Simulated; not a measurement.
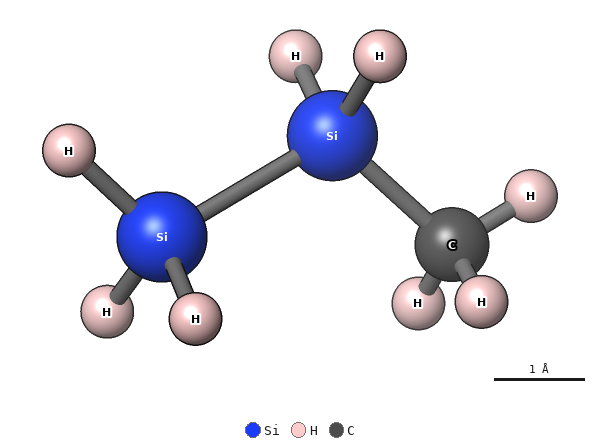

The structure as given in the input (ball-and-stick view, seen at a tilt).

## CH8Si2: nudged elastic band

- system: CH8Si2
- method: RKS r2SCAN/def2-SVP

One setting was made poor on purpose. It belongs to a series of runs on one base structure; here: band between the two ends.

Log
```
Engine: dft, x86_64-unknown-linux-gnu
Functional definition: r2SCAN
  parameter k0 = 0.174
  parameter k1 = 0.065
  parameter a1 = 4.9479
  exchange = r2scan_x(k0 = k0, k1 = k1, a1 = a1)
  correlation = r2scan_c
1014 factors; their error is unknown
mean field evaluation 1: about -16909.5963 eV, gradient 4.5e1 eV
mean field evaluation 2: about -16905.1755 eV, gradient 5.7e1 eV
mean field evaluation 4: about -16914.6846 eV, gradient 1.4e0 eV
mean field evaluation 8: about -16914.6157 eV, gradient 1.5e-1 eV
mean field evaluation 16: about -16914.6157 eV, gradient 3.1e-5 eV
mean field -16914.61572695 eV, -621.6006628269 hartree, gradient 3.1e-5 eV, S^2 0.000000; 0 other end points of the search recorded, 0 dependent functions left out
the calculation of the forces begins
reference -16914.61573794 eV, -621.6006632310 hartree; 21, 21 occupied and 69, 69 virtual orbitals, 1014 factors
1014 factors; their error is unknown
mean field evaluation 32: about -16912.1124 eV, gradient 8.9e-5 eV
mean field -16912.11244424 eV, -621.5086688844 hartree, gradient 8.9e-5 eV, S^2 0.000000; 0 other end points of the search recorded, 0 dependent functions left out
the calculation of the forces begins
reference -16912.11245640 eV, -621.5086693313 hartree; 21, 21 occupied and 69, 69 virtual orbitals, 1014 factors
NEB end point (image 0): max|allowed force component| = 2.564e-2 eV/Å (the criterion of neb.relax_end_points is 1.000e-2)
NEB end point (image 2): max|allowed force component| = 2.042e-2 eV/Å (the criterion of neb.relax_end_points is 1.000e-2)
1014 factors; their error is unknown
mean field -16910.53239123 eV, -621.4506030073 hartree, gradient 1.0e-5 eV, S^2 0.000000; 0 other end points of the search recorded, 0 dependent functions left out
the calculation of the forces begins
reference -16910.53240201 eV, -621.4506034033 hartree; 21, 21 occupied and 69, 69 virtual orbitals, 1014 factors
NEB iter   1: max|band force component| = 2.432e0 eV/Å  barrier→ = 4.0833 eV  barrier← = 1.5801 eV  Δτ_max = 0.1972 Å  (78 SCF iters)
these checks for a lower state are left out or cut short: starts, cluster_reference, orbital_swaps, neighbouring_geometries, increment
1014 factors; their error is unknown
mean field -16911.65503001 eV, -621.4918592213 hartree, gradient 9.1e-6 eV, S^2 0.000000; 0 other end points of the search recorded, 0 dependent functions left out
the calculation of the forces begins
reference -16911.65504089 eV, -621.4918596211 hartree; 21, 21 occupied and 69, 69 virtual orbitals, 1014 factors
NEB iter   2: max|band force component| = 2.307e0 eV/Å  barrier→ = 2.9607 eV  barrier← = 0.4574 eV  Δτ_max = 0.1995 Å  (34 SCF iters)
[... from here on the SCF iterations and repeated set-up lines of each step are left out, up to the last step ...]
NEB iter   3: max|band force component| = 1.970e0 eV/Å  barrier→ = 2.5033 eV  barrier← = 0.0000 eV  Δτ_max = 0.1999 Å  (33 SCF iters)
NEB iter   4: max|band force component| = 1.234e0 eV/Å  barrier→ = 2.5033 eV  barrier← = 0.0000 eV  Δτ_max = 0.1971 Å  (27 SCF iters)
NEB iter   5: max|band force component| = 7.471e-1 eV/Å  barrier→ = 2.5033 eV  barrier← = 0.0000 eV  Δτ_max = 0.2000 Å  (26 SCF iters)
NEB iter   6: max|band force component| = 8.527e-1 eV/Å  barrier→ = 2.5033 eV  barrier← = 0.0000 eV  Δτ_max = 0.0681 Å  (26 SCF iters)
NEB iter   7: max|band force component| = 9.722e-1 eV/Å  barrier→ = 0.3099 eV  barrier← = -2.1934 eV  CI = image 1  Δτ_max = 0.1006 Å  (27 SCF iters)
NEB iter   8: max|band force component| = 6.250e-1 eV/Å  barrier→ = 0.3092 eV  barrier← = -2.1941 eV  CI = image 1  Δτ_max = 0.1003 Å  (27 SCF iters)
NEB iter   9: max|band force component| = 8.991e-1 eV/Å  barrier→ = 0.4408 eV  barrier← = -2.0625 eV  CI = image 1  Δτ_max = 0.1998 Å  (27 SCF iters)
NEB iter  10: max|band force component| = 1.469e0 eV/Å  barrier→ = 0.9276 eV  barrier← = -1.5756 eV  CI = image 1  Δτ_max = 0.2000 Å  (26 SCF iters)
NEB iter  11: max|band force component| = 2.267e0 eV/Å  barrier→ = 1.5375 eV  barrier← = -0.9658 eV  CI = image 1  Δτ_max = 0.2000 Å  (27 SCF iters)
NEB iter  12: max|band force component| = 3.752e0 eV/Å  barrier→ = 2.6027 eV  barrier← = 0.0994 eV  CI = image 1  Δτ_max = 0.1740 Å  (28 SCF iters)
NEB iter  13: max|band force component| = 5.594e0 eV/Å  barrier→ = 4.0349 eV  barrier← = 1.5316 eV  CI = image 1  Δτ_max = 0.1923 Å  (34 SCF iters)
NEB iter  14: max|band force component| = 4.444e0 eV/Å  barrier→ = 3.9010 eV  barrier← = 1.3977 eV  CI = image 1  Δτ_max = 0.2000 Å  (28 SCF iters)
NEB iter  15: max|band force component| = 3.496e0 eV/Å  barrier→ = 4.1631 eV  barrier← = 1.6598 eV  CI = image 1  Δτ_max = 0.2000 Å  (31 SCF iters)
NEB iter  16: max|band force component| = 2.187e0 eV/Å  barrier→ = 4.0656 eV  barrier← = 1.5623 eV  CI = image 1  Δτ_max = 0.1984 Å  (29 SCF iters)
NEB iter  17: max|band force component| = 1.459e0 eV/Å  barrier→ = 4.1764 eV  barrier← = 1.6731 eV  CI = image 1  Δτ_max = 0.1433 Å  (33 SCF iters)
NEB iter  18: max|band force component| = 1.661e0 eV/Å  barrier→ = 4.1191 eV  barrier← = 1.6158 eV  CI = image 1  Δτ_max = 0.0709 Å  (33 SCF iters)
NEB iter  19: max|band force component| = 1.193e0 eV/Å  barrier→ = 4.1425 eV  barrier← = 1.6393 eV  CI = image 1  Δτ_max = 0.0324 Å  (29 SCF iters)
NEB iter  20: max|band force component| = 8.236e-1 eV/Å  barrier→ = 4.0958 eV  barrier← = 1.5925 eV  CI = image 1  Δτ_max = 0.1418 Å  (29 SCF iters)
NEB iter  21: max|band force component| = 9.135e-1 eV/Å  barrier→ = 4.0291 eV  barrier← = 1.5259 eV  CI = image 1  Δτ_max = 0.0716 Å  (33 SCF iters)
NEB iter  22: max|band force component| = 1.474e-1 eV/Å  barrier→ = 4.0623 eV  barrier← = 1.5590 eV  CI = image 1  Δτ_max = 0.0620 Å  (28 SCF iters)
NEB iter  23: max|band force component| = 1.279e-1 eV/Å  barrier→ = 4.0541 eV  barrier← = 1.5508 eV  CI = image 1  Δτ_max = 0.0586 Å  (28 SCF iters)
NEB iter  24: max|band force component| = 7.291e-2 eV/Å  barrier→ = 4.0499 eV  barrier← = 1.5466 eV  CI = image 1  Δτ_max = 0.0414 Å  (28 SCF iters)
NEB iter  25: max|band force component| = 7.233e-2 eV/Å  barrier→ = 4.0485 eV  barrier← = 1.5452 eV  CI = image 1  Δτ_max = 0.0200 Å  (28 SCF iters)
NEB iter  26: max|band force component| = 4.965e-2 eV/Å  barrier→ = 4.0477 eV  barrier← = 1.5444 eV  CI = image 1  Δτ_max = 0.0066 Å  (29 SCF iters)
NEB iter  27: max|band force component| = 3.291e-2 eV/Å  barrier→ = 4.0475 eV  barrier← = 1.5442 eV  CI = image 1  Δτ_max = 0.0065 Å  (22 SCF iters)
these checks for a lower state are left out or cut short: starts, cluster_reference, orbital_swaps, neighbouring_geometries, increment
1014 factors; their error is unknown
mean field -16910.56837107 eV, -621.4519252418 hartree, gradient 2.1e-5 eV, S^2 0.000000; 0 other end points of the search recorded, 0 dependent functions left out
the calculation of the forces begins
reference -16910.56838183 eV, -621.4519256372 hartree; 21, 21 occupied and 69, 69 virtual orbitals, 1014 factors
1014 factors; their error is unknown
mean field evaluation 256: about -16910.5684 eV, gradient 1.4e-2 eV
mean field -16910.56837107 eV, -621.4519252418 hartree, gradient 2.2e-5 eV, S^2 0.000000; 1 other end points of the search recorded, 0 dependent functions left out
the calculation of the forces begins
reference -16910.56838183 eV, -621.4519256372 hartree; 21, 21 occupied and 69, 69 virtual orbitals, 1014 factors
NEB iter  28: max|band force component| = 2.169e-2 eV/Å  barrier→ = 4.0474 eV  barrier← = 1.5441 eV  CI = image 1  Δτ_max = 0.0000 Å  (50 SCF iters)
```

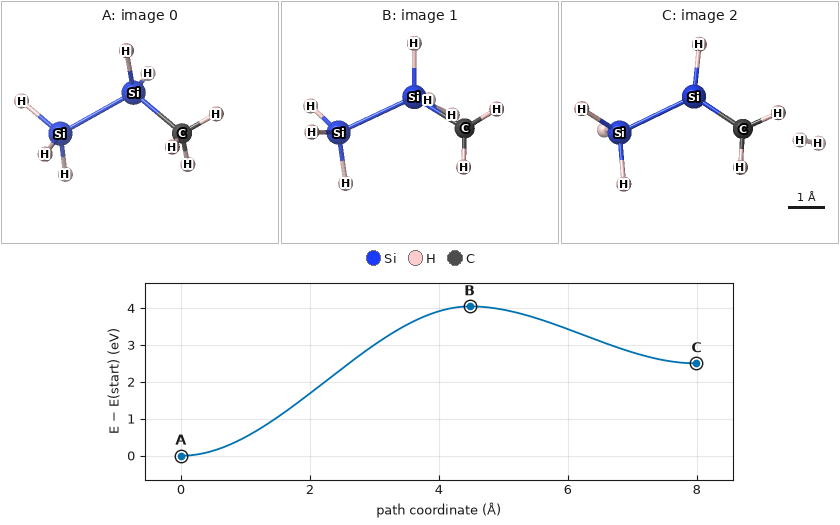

Images of the last band (counted from 0; ball-and-stick, seen at a tilt) above the energy along the path; the line is a cubic interpolation that uses the forces. The highest image is number 1, 4.047 eV above the start and 1.544 eV above the end (the climbing image); the end lies 2.503 eV above the start. The path is 8.00 Å long. The band converged in 28 iterations.

```
Total energy: -16910.56838183 eV, -621.4519256372 hartree
Atom 0 at    -0.102298     0.577323    -0.409152 Å, force    -0.020590    -0.020493     0.005769 eV/Å
Atom 1 at     0.358433    -0.685928    -1.656229 Å, force    -0.004382     0.006447    -0.000492 eV/Å
Atom 2 at     1.515896     1.116311    -0.001335 Å, force    -0.005225     0.001081    -0.021177 eV/Å
Atom 3 at     1.115267    -0.167023    -1.231417 Å, force     0.020288     0.005410     0.014451 eV/Å
Atom 4 at    -0.918115     1.341704    -1.400526 Å, force    -0.001470     0.002899     0.003119 eV/Å
Atom 5 at    -1.311285    -0.973457     0.877058 Å, force    -0.001392     0.000229     0.000839 eV/Å
Atom 6 at     1.951601     1.988636    -0.497069 Å, force     0.018793     0.010467    -0.001898 eV/Å
Atom 7 at     2.066748     0.703224     0.848353 Å, force    -0.008233    -0.009417    -0.000551 eV/Å
Atom 8 at    -0.352999    -1.961531     1.456445 Å, force     0.001905     0.002475     0.000613 eV/Å
Atom 9 at    -2.313452    -1.684608     0.027782 Å, force     0.001303     0.000704    -0.001552 eV/Å
Atom 10 at    -2.009898    -0.254550     1.986089 Å, force    -0.000998     0.000197     0.000880 eV/Å
Dipole moment:    -0.237393    -0.105419    -0.015427 e Å
this run last wrote the band of iteration 28 to [file]
```

The last band as extended XYZ (Å, eV, eV/Å)
```
11
Properties=species:S:1:pos:R:3:forces:R:3 image=0 energy=-16914.61573
Si   -0.2652    0.4397   -0.7000   -0.0076   0.0007  -0.0123
H    -0.5745   -0.1665   -2.0349    0.0011   0.0035   0.0035
C     1.6008    0.5272   -0.4388    0.0136  -0.0007   0.0024
H     2.0765    1.1225   -1.2343    0.0052   0.0021   0.0041
H    -0.8549    1.8170   -0.6843    0.0018  -0.0043   0.0017
Si   -1.2996   -0.8467    0.9690   -0.0096  -0.0034   0.0256
H     1.8417    0.9961    0.5285   -0.0025  -0.0044  -0.0089
H     2.0506   -0.4783   -0.4515   -0.0067   0.0053  -0.0005
H    -0.9948   -0.2826    2.3237   -0.0089  -0.0126  -0.0221
H    -0.7948   -2.2567    0.9304   -0.0070   0.0181   0.0029
H    -2.7858   -0.8716    0.7921    0.0205  -0.0042   0.0036
11
Properties=species:S:1:pos:R:3:forces:R:3 image=1 energy=-16910.56837
Si   -0.1023    0.5773   -0.4092   -0.0206  -0.0205   0.0058
H     0.3584   -0.6859   -1.6562   -0.0044   0.0064  -0.0005
C     1.5159    1.1163   -0.0013   -0.0052   0.0011  -0.0212
H     1.1153   -0.1670   -1.2314    0.0203   0.0054   0.0145
H    -0.9181    1.3417   -1.4005   -0.0015   0.0029   0.0031
Si   -1.3113   -0.9735    0.8771   -0.0014   0.0002   0.0008
H     1.9516    1.9886   -0.4971    0.0188   0.0105  -0.0019
H     2.0667    0.7032    0.8484   -0.0082  -0.0094  -0.0006
H    -0.3530   -1.9615    1.4564    0.0019   0.0025   0.0006
H    -2.3135   -1.6846    0.0278    0.0013   0.0007  -0.0016
H    -2.0099   -0.2545    1.9861   -0.0010   0.0002   0.0009
11
Properties=species:S:1:pos:R:3:forces:R:3 image=2 energy=-16912.11244
Si   -0.5031    0.7680    0.2116   -0.0182   0.0160  -0.0067
H     2.1079   -0.1840   -3.4533   -0.0079   0.0038   0.0194
C     1.2112    0.9222    0.2009    0.0198  -0.0050   0.0088
H     1.8204   -0.0443   -2.7637    0.0094  -0.0047  -0.0178
H    -1.3402    1.7850   -0.4893    0.0105  -0.0128   0.0064
Si   -1.5557   -1.0034    1.2917   -0.0042  -0.0179   0.0204
H     1.7305    1.7468   -0.3000   -0.0033   0.0004  -0.0011
H     1.8612    0.1982    0.7046   -0.0131   0.0058  -0.0092
H    -0.4986   -1.8337    1.9454   -0.0166   0.0115  -0.0110
H    -2.3211   -1.8471    0.3222    0.0061   0.0089   0.0085
H    -2.5125   -0.5075    2.3300    0.0177  -0.0060  -0.0178
```

This output came from the following input.

Input
```yaml
crystal:
  periodic: [false, false, false]
  atoms:
    - { symbol: Si, position_ang: [-0.265162, 0.439681, -0.699951] }
    - { symbol: H, position_ang: [-0.574519, -0.166499, -2.034916] }
    - { symbol: C, position_ang: [1.600788, 0.52718, -0.438773] }
    - { symbol: H, position_ang: [2.076462, 1.122542, -1.234282] }
    - { symbol: H, position_ang: [-0.8549, 1.817008, -0.684301] }
    - { symbol: Si, position_ang: [-1.299611, -0.846704, 0.96905] }
    - { symbol: H, position_ang: [1.841697, 0.996066, 0.528518] }
    - { symbol: H, position_ang: [2.050584, -0.478263, -0.451506] }
    - { symbol: H, position_ang: [-0.994811, -0.282581, 2.323702] }
    - { symbol: H, position_ang: [-0.79483, -2.256745, 0.930368] }
    - { symbol: H, position_ang: [-2.7858, -0.871585, 0.79209] }
basis:
  gaussian: { orbitals: def2-SVP }
hamiltonian:
  xc: r2scan
neb:
  order_check: false
  images: 1
  f_tol: 0.03
  max_iterations: 60
  climbing: true
  final_atoms:
    - { symbol: Si, position_ang: [-0.50314888, 0.76798278, 0.21164897] }
    - { symbol: H, position_ang: [2.10786806, -0.18400196, -3.45330576] }
    - { symbol: C, position_ang: [1.21120992, 0.92223637, 0.2008681] }
    - { symbol: H, position_ang: [1.82037629, -0.04431009, -2.76372896] }
    - { symbol: H, position_ang: [-1.34023639, 1.7849955, -0.48933241] }
    - { symbol: Si, position_ang: [-1.55572378, -1.00340901, 1.29166442] }
    - { symbol: H, position_ang: [1.73046236, 1.74676474, -0.30002033] }
    - { symbol: H, position_ang: [1.861228, 0.19821445, 0.70458177] }
    - { symbol: H, position_ang: [-0.4985849, -1.83371151, 1.94540871] }
    - { symbol: H, position_ang: [-2.32108562, -1.84712579, 0.32219446] }
    - { symbol: H, position_ang: [-2.51246704, -0.50753548, 2.33002003] }
  initial_path:
    images:
      - { positions_ang: [[-0.265162, 0.439681, -0.699951], [-0.574519, -0.166499, -2.034916], [1.600788, 0.52718, -0.438773], [2.076462, 1.122542, -1.234282], [-0.8549, 1.817008, -0.684301], [-1.299611, -0.846704, 0.96905], [1.841697, 0.996066, 0.528518], [2.050584, -0.478263, -0.451506], [-0.994811, -0.282581, 2.323702], [-0.79483, -2.256745, 0.930368], [-2.7858, -0.871585, 0.79209]] }
      - { positions_ang: [[-0.20825005, 0.35017698, -0.38884795], [0.6329557, -0.06386406, -2.00878094], [1.64011467, 0.80091295, -0.36815527], [1.42877669, 0.44538251, -1.69954083], [-0.96147862, 1.50296534, -0.89549215], [-1.4777269, -0.93363244, 1.04661126], [1.96772982, 1.72869922, 0.10217702], [2.26703535, -0.00153482, 0.02139935], [-0.74226127, -1.22698317, 2.28633304], [-1.78047074, -2.22935863, 0.42568864], [-2.76652666, -0.37266387, 1.47860683]] }
      - { positions_ang: [[-0.50314888, 0.76798278, 0.21164897], [2.10786806, -0.18400196, -3.45330576], [1.21120992, 0.92223637, 0.2008681], [1.82037629, -0.04431009, -2.76372896], [-1.34023639, 1.7849955, -0.48933241], [-1.55572378, -1.00340901, 1.29166442], [1.73046236, 1.74676474, -0.30002033], [1.861228, 0.19821445, 0.70458177], [-0.4985849, -1.83371151, 1.94540871], [-2.32108562, -1.84712579, 0.32219446], [-2.51246704, -0.50753548, 2.33002003]] }
```

Launch command:
```bash
dft run input.yaml --threads 2 --pin off --max-ram 3072MiB --backend cpu --events-out ev --progress --plain --runs-dir out
```

Key numbers

| quantity | value |
| --- | --- |
| outcome | converged |
| barrier, forward | 4.047 eV |
| barrier, backward | 1.544 eV |
| hardware | 2 threads of AMD EPYC (Zen 4), 16 GiB of memory available, shared host |
| wall time | 41 s (CPU time 79 s) |
| peak memory | 0.16 GiB |

A deliberately poor setting: few images. The order of the saddle point was not checked.
